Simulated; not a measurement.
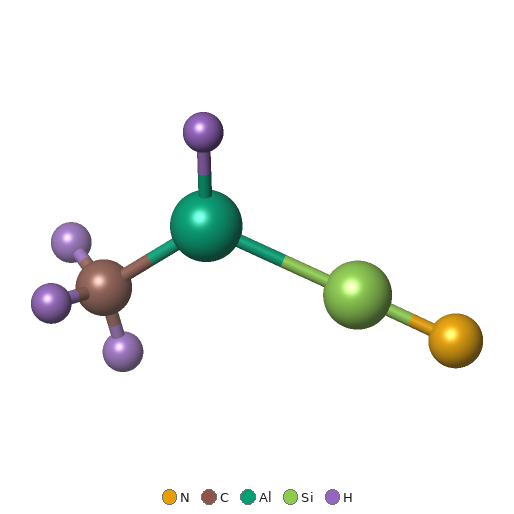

The computed structure is the end point of a PBE-D4/def2-SVP optimisation. No frequency run is at hand to confirm it as a minimum. Properties computed with RKS PBE-D4/def2-SVP.

What is the dipole moment?

Answer. 6.03 D.

What is the dispersion correction?

Answer. −14.6 kJ/mol.

The run behind this (8 atoms in its input) took 10 s of wall time on 2 threads of Arm Neoverse V1. The host was shared, so the time is rough. The program was a development build.
